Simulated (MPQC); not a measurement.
# BH3F− (SMILES [BH3-]F): a first try and a second

Wanted: energy and forces of BH3F−, UHF/DZP + Diffuse (Dunning).

The calculation is run with MPQC 2.3.1.

9 further runs of the same task are left out: 2 that didn't finish, 7 set aside as unsound or not needed.

## (1) The structure to begin with

BH3F− has 5 atoms, charge -1, and is taken as a singlet. SMILES: `[BH3-]F`. Geometry: relaxed at GFN2-xTB.

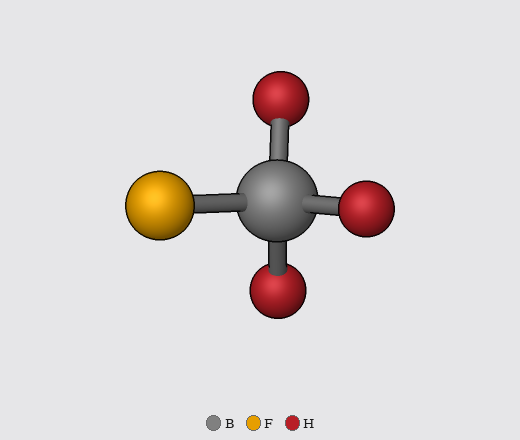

The structure, seen from a chosen angle (boron grey, fluorine amber, hydrogen red).

## (2) The input as first written

run.in

```
% emacs should use -*- KeyVal -*- mode
molecule<Molecule>: (
  symmetry = c1
  unit = bohr
  { atoms geometry } = {
    B  [ -0.06755771 0.05533118 -0.06404282 ]
    F  [ 1.61675519 -1.35665328 1.56274681 ]
    H  [ -2.01698028 0.49928454 1.11134793 ]
    H  [ -0.51884320 -1.23075973 -1.94176918 ]
    H  [ 0.98660711 2.03277839 -0.66828275 ]
  }
)
basis<GaussianBasisSet>: (
  name = "DZP + Diffuse (Dunning)"
  molecule = $:molecule
)
mpqc: (
  checkpoint = no
  savestate = no
  restart = no
  do_energy = yes
  do_gradient = yes
  optimize = no
  mole<DFT>: (
    molecule = $:molecule
    basis = $:basis
    total_charge = -1
    multiplicity = 1
    memory = 1000000000
    print_evals = yes
    print_npa = yes
    maxiter = 63
    guess_wavefunction<UHF>: (
      molecule = $:molecule
      total_charge = -1
      multiplicity = 1
      memory = 1000000000
      value_accuracy = 1e-3
      basis<GaussianBasisSet>: (
        name = "MINI (Huzinaga)"
        molecule = $:molecule
      )
    )
  )
)
```

The run is started by

```console
mpqc run.in > run.out
```

Log:

```text
MPQC: Massively Parallel Quantum Chemistry
                                   Version 2.3.1

  Using IntegralV3 by default for molecular integrals evaluation

ClassDesc::load_class("DFT"): load failed
Either "DFT" is an invalid class name or the code
for "DFT" was not linked into the executable.
Signal: Segmentation fault (11)
```

It took 1 s on 1 thread of Intel Xeon at 2.50GHz (Skylake/Cascade Lake), shared host.

## (3) Reading the log

The program refused the input.

The log says `Either "DFT" is an invalid class name or the code`. The cause is that the input text is malformed or holds a word that the program doesn't know.

## (4) Second attempt

run.in

```
molecule<Molecule>: (
    symmetry = c1
    unit = bohr
    { atoms geometry } = {
        B  [ -0.06755771 0.05533118 -0.06404282 ]
        F  [ 1.61675519 -1.35665328 1.56274681 ]
        H  [ -2.01698028 0.49928454 1.11134793 ]
        H  [ -0.51884320 -1.23075973 -1.94176918 ]
        H  [ 0.98660711 2.03277839 -0.66828275 ]
    }
)
basis<GaussianBasisSet>: (
    name = "DZP + Diffuse (Dunning)"
    molecule = $:molecule
)
mpqc: (
    checkpoint = no
    savestate = no
    restart = no
    do_energy = yes
    do_gradient = yes
    optimize = no
    mole<UHF>: (
        molecule = $:molecule
        basis = $:basis
        total_charge = -1
        multiplicity = 1
        memory = 1000000000
        print_evals = yes
        print_npa = yes
        maxiter = 80
        guess_wavefunction<UHF>: (
            molecule = $:molecule
            total_charge = -1
            multiplicity = 1
            memory = 1000000000
            value_accuracy = 1e-3
            basis<GaussianBasisSet>: (
                name = "MINI (Huzinaga)"
                molecule = $:molecule
            )
        )
    )
)
```

The run is started by

```console
mpqc run.in > run.out
```

Log:

```text
MPQC: Massively Parallel Quantum Chemistry
[...]
      USCF::init: total charge = -1
[...]
      iter     1 energy = -124.7195701893 delta = 5.33414e-01
[...]
  <S^2>      = -0.000000
  total scf energy = -125.9329561147
[...]
Value of the MolecularEnergy: -125.9329561147
  Gradient of the MolecularEnergy:
      1   -0.0049155276
      2    0.0036962254
      3   -0.0042798637
      4   -0.0050342299
      5    0.0042404985
      6   -0.0048765642
      7    0.0079045101
      8   -0.0028532960
      9   -0.0017631262
     10    0.0033196348
     11    0.0023366647
     12    0.0073708863
[...]
      symmetry = c1
[...]
      nbasis = 56
[...]
    nalpha = 9
    nbeta = 9
[...]
```

Wall time 32 s (1 thread of Intel Xeon at 2.50GHz (Skylake/Cascade Lake), shared host); peak memory 0.26 GiB.

## (5) What came out

At UHF/DZP + Diffuse (Dunning):

| quantity | value |
| --- | --- |
| total energy | -125.93296 Eh |
| largest force on an atom | 0.442 eV/Å |

What this shows: The largest force is 0.44 eV/Å: the shape isn't a stationary point for this species at this level.
